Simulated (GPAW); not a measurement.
# Screening of a field by Ti2CCl2 MXene monolayer, part 2 of 2

Aim: the dipole that a field along the normal induces in Ti2CCl2 MXene monolayer.

GPAW 26.7.0; GPAW, PAW setups; layer in a repeated cell with vacuum, relaxation of atoms and in-plane cell (the session's first sound run).

So far. Step 4 (In a field): The dipole is now -0.0691 e Å, against -1.0e-4 in the run without a field. Step 5 (Field on): The dipole is now -0.0345 e Å, against -1.0e-4 in the run without a field.

## (8) In a field

Level of this step: GPAW, PAW setups; slab in vacuum (GPAW).

File run.py:

```python
import json
import numpy as np
from ase import Atoms
from gpaw import GPAW, PW
from gpaw.external import ConstantElectricField

slab = Atoms(
    ['Cl', 'Ti', 'C', 'Ti', 'Cl'],
    positions=[
        [-0.00000, 1.86523, 9.00000],
        [1.61534, 0.93261, 10.68378],
        [-0.00000, 0.00000, 11.77440],
        [-0.00000, 1.86523, 12.86501],
        [1.61534, 0.93261, 14.54879]],
    cell=[[3.23068, -0.0, 0.0], [-1.61534, 2.79785, 0.0], [0.0, 0.0, 23.5488]],
    pbc=[True, True, False])

slab.calc = GPAW(mode=PW(500), xc='PBE', kpts={'size': (12, 12, 1), 'gamma': True},
                 occupations={'name': 'fermi-dirac', 'width': 0.05}, nbands='160%',
                 convergence={'density': 1e-05}, maxiter=200,
                 poissonsolver={'dipolelayer': 'xy'},
                 external=ConstantElectricField(0.1, [0, 0, 1]),
                 symmetry={'tolerance': 1e-3}, txt='slab.txt')
result = {}
energy = slab.get_potential_energy()
fermi = slab.calc.get_fermi_level()
v = slab.calc.get_electrostatic_potential().mean((0, 1)) - fermi
n = slab.calc.get_pseudo_density().mean((0, 1))
L = slab.cell[2, 2]
z = np.arange(len(v)) * L / len(v)
low, high = slab.positions[:, 2].min(), slab.positions[:, 2].max()
below, above = np.interp([low - 6.8, high + 6.8], z, v)
slopes = [np.interp(x, z, np.gradient(v, z)) for x in (low - 6.8, high + 6.8)]
eps = np.array([[slab.calc.get_eigenvalues(k, s) for k in range(len(slab.calc.get_ibz_k_points()))]
                for s in range(slab.calc.get_number_of_spins())]) - fermi
top, bottom = eps[eps < 0].max(), eps[eps > 0].min()
dipole = slab.get_dipole_moment()[2]
print(f'energy {energy:.4f} eV, Fermi level {fermi:.4f} eV, dipole {dipole:.5f} e A')
print(f'potential 6.8 A off the faces, from the Fermi level: lower {below:.4f} eV, upper {above:.4f} eV')
print(f'slope of the potential there: lower {slopes[0]:.5f}, upper {slopes[1]:.5f} eV/A')
print(f'nearest levels on the mesh: {top:.4f} and {bottom:.4f} eV')
print('magnetic moment', round(slab.get_magnetic_moment(), 3))
result.update(energy=energy, fermi=fermi, dipole=dipole, below=below, above=above, slopes=slopes, edges=[top, bottom],
              z=z.tolist(), v=v.tolist(), n=n.tolist(), positions=slab.positions.tolist(),
              forces=slab.get_forces(apply_constraint=False).tolist(), moments=slab.get_magnetic_moments().tolist())
json.dump(result, open('result.json', 'w'))
```

Started as:

```bash
$ OMP_NUM_THREADS=1 OPENBLAS_NUM_THREADS=1 python run.py
```

Output:

```text
energy -32.9910 eV, Fermi level -0.1427 eV, dipole 0.03453 e A
potential 6.8 A off the faces, from the Fermi level: lower 4.9652 eV, upper 4.2740 eV
slope of the potential there: lower 0.00001, upper -0.00001 eV/A
nearest levels on the mesh: -0.0122 and 0.0114 eV
magnetic moment 0.0
```

Elapsed: 2.5 min, on 1 thread of AMD EPYC 9B45 (Zen 5), shared host; peak memory 0.6 GiB.

The electrostatic potential energy of an electron (without an applied field's), less the Fermi level, planar mean oscillates, so the rows of the table below give means over windows of 1.6 Å about each position, cut where the curve ends. Its maxima inside the range that stand out by 2 % of the span (Å: eV): 9.8: -3.56, 11.4: -7.95, 12.2: -8.03, 13.8: -3.92. Its minima: 9.0: -18.4, 10.6: -16.2, 11.8: -11.7, 12.9: -16.4, 14.5: -18.9.

Electrostatic potential energy of an electron (without an applied field's), less the Fermi level, planar mean against z; means over each step:

| z (Å) | electrostatic potential energy of an electron (without an applied field's), less the Fermi level, planar mean (eV) |
| --- | --- |
| 0.80 | 4.92 |
| 2.40 | 4.97 |
| 4.00 | 4.97 |
| 5.60 | 4.96 |
| 7.20 | 4.66 |
| 8.80 | -7.97 |
| 10.40 | -10.0 |
| 12.00 | -10.3 |
| 13.60 | -9.57 |
| 15.20 | -4.63 |
| 16.80 | 4.21 |
| 18.40 | 4.27 |
| 20.00 | 4.27 |
| 21.60 | 4.27 |
| 23.20 | 4.31 |

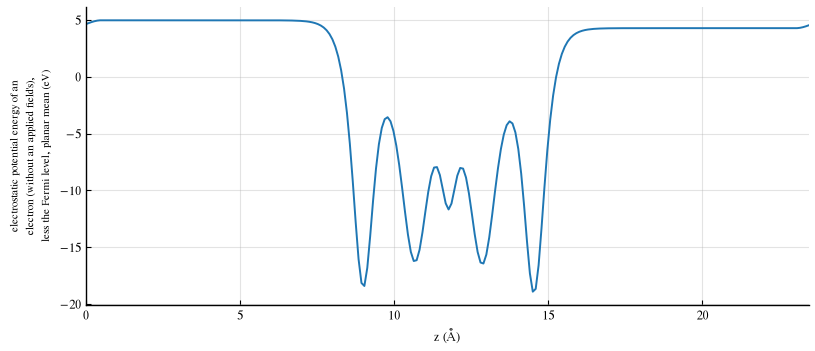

Electrostatic potential energy of an electron (without an applied field's), less the Fermi level, planar mean, plotted against z.

The dipole is now 0.0345 e Å, against -1.0e-4 in the run without a field.

## (9) Field on

Edit run.py of step 8 so:

```diff
@@ -21,3 +21,3 @@
                  poissonsolver={'dipolelayer': 'xy'},
-                 external=ConstantElectricField(0.1, [0, 0, 1]),
+                 external=ConstantElectricField(0.2, [0, 0, 1]),
                  symmetry={'tolerance': 1e-3}, txt='slab.txt')
```

Output:

```text
energy -32.9962 eV, Fermi level -0.1435 eV, dipole 0.06906 e A
potential 6.8 A off the faces, from the Fermi level: lower 5.3121 eV, upper 3.9296 eV
slope of the potential there: lower 0.00002, upper -0.00001 eV/A
nearest levels on the mesh: -0.0122 and 0.0114 eV
magnetic moment 0.0
```

It took 2.6 min on 1 thread; peak memory 0.6 GiB.

The dipole is now 0.0691 e Å, against -1.0e-4 in the run without a field.

## (10) In a field

Edit run.py of step 9 so:

```diff
@@ -21,3 +21,3 @@
                  poissonsolver={'dipolelayer': 'xy'},
-                 external=ConstantElectricField(0.2, [0, 0, 1]),
+                 external=ConstantElectricField(0.3, [0, 0, 1]),
                  symmetry={'tolerance': 1e-3}, txt='slab.txt')
```

Output:

```text
energy -33.0049 eV, Fermi level -0.1449 eV, dipole 0.10361 e A
potential 6.8 A off the faces, from the Fermi level: lower 5.6599 eV, upper 3.5859 eV
slope of the potential there: lower 0.00002, upper -0.00001 eV/A
nearest levels on the mesh: -0.0121 and 0.0114 eV
magnetic moment 0.0
```

It took 2.6 min on 1 thread; peak memory 0.6 GiB.

The dipole is now 0.104 e Å, against -1.0e-4 in the run without a field.

## (11) The series

The members are put on one axis.

This step: induced dipole against applied field (GPAW 26.7.0).

Dipole along the normal against field:

| field (V/Å) | dipole along the normal (e·Å) |
| --- | --- |
| -0.200 | -0.0691 |
| -0.100 | -0.0345 |
| -0.050 | -0.0173 |
| 0.000 | -1.0e-4 |
| 0.050 | 0.0173 |
| 0.100 | 0.0345 |
| 0.200 | 0.0691 |
| 0.300 | 0.104 |

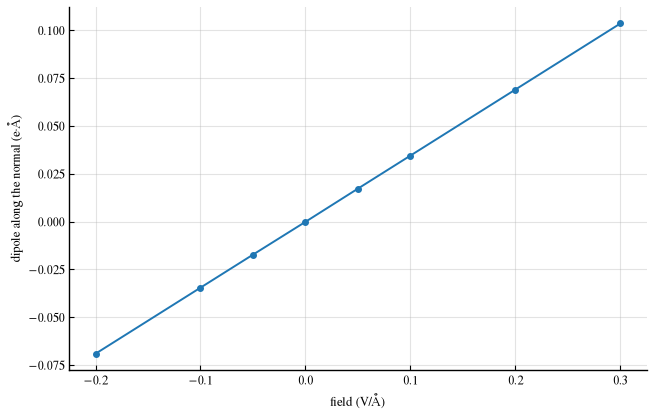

Dipole along the normal against field.

## (12) A changed run

One more run, with changed settings.

This step: GPAW, PAW setups; slab in vacuum (GPAW 26.7.0).

Edit run.py of step 10 so:

```diff
@@ -4,3 +4,2 @@
 from gpaw import GPAW, PW
-from gpaw.external import ConstantElectricField
 
@@ -17,7 +16,6 @@
 
-slab.calc = GPAW(mode=PW(500), xc='PBE', kpts={'size': (12, 12, 1), 'gamma': True},
+slab.calc = GPAW(mode=PW(500), xc='PBE', kpts={'size': (1, 1, 1), 'gamma': True},
                  occupations={'name': 'fermi-dirac', 'width': 0.05}, nbands='160%',
-                 convergence={'density': 1e-05}, maxiter=200,
+                 convergence={'density': 1e-05}, maxiter=100,
                  poissonsolver={'dipolelayer': 'xy'},
-                 external=ConstantElectricField(0.3, [0, 0, 1]),
                  symmetry={'tolerance': 1e-3}, txt='slab.txt')
```

Output:

```text
energy -21.0086 eV, Fermi level -0.6188 eV, dipole -0.00010 e A
potential 6.8 A off the faces, from the Fermi level: lower 5.4416 eV, upper 5.4444 eV
slope of the potential there: lower 0.00002, upper -0.00002 eV/A
nearest levels on the mesh: -0.0000 and 0.0000 eV
magnetic moment 0.0
```

Elapsed: 4.3 s, on 1 thread; peak memory 0.19 GiB.

The run finished. A setting was moved off its sound value on purpose, so it serves as a test and not as the result.

The fault put into the input: one k-point (kpts = [1, 1]).

Side by side:

```
                quantity  this run  sound run  difference
upper work function (eV)    5.4444     4.6206       0.824
lower work function (eV)    5.4416     4.6178       0.824
```

One result that differs is the lower work function, 5.44 eV against 4.62 eV.

## (13) Outcome

- work function, both faces: 4.62 eV
- dipole along the normal: -1.0e-4 e Å
- induced dipole per field: 0.345 e Å per V/Å
- out-of-plane polarisability per area, α/(ε0 A): 6.91 Å

In words: The field induces 0.345 e Å per V/Å, a polarisable thickness α/(ε0 A) of 6.91 Å beside 5.55 Å between the outermost nuclei. A perfect conductor would give the distance between its two image planes; a dielectric of thickness t gives t(1 - 1/ε). The induced dipole is linear in the field over this range. The starting lattice was a guess from atomic radii; the relaxation moved it by 4 %. The runs had no spin polarisation, so a magnetic state, which thin layers of d-metal atoms can have, wasn't tested. The layer's cell and atoms come from the relaxation; spin-orbit coupling and temperature are left out.

[Logs are printed without paths, hosts, clocks, repeated set-up lines and the standing remarks that a program may print on its own settings, such as how far it seeks lower states.]

[Hosts, paths, dates, database ids (printed as entryN), source tags and the programs' standing remarks are cut or masked in the printed files.]
